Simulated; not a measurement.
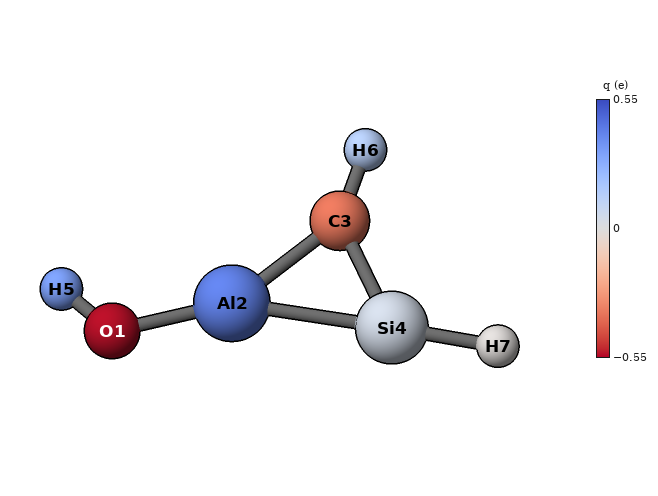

Atoms are coloured by their Mulliken charges. The geometry was computed by an optimisation with PBE0-D4/def2-TZVP. No frequency run is at hand to confirm it as a minimum. Method: RKS PBE0-D4/def2-TZVP.

> Which atom carries the highest charge (most positive or least negative)?

Al2 (0.40 e).

> And the lowest?

O1 (−0.54 e).

Give the Mulliken charges atom by atom.

```
atom  value (e)
  O1      −0.54
 Al2       0.40
  C3      −0.36
 Si4       0.04
  H5       0.32
  H6       0.14
  H7      −0.01
```

Mulliken values depend strongly on the basis set and can even reverse the polarity of a bond.

Time and hardware: the PBE0-D4/def2-TZVP run behind this (7 atoms in its input) took 18 s of wall time on 2 threads of Arm Neoverse V2. The host was shared with other jobs. The program was a development build.
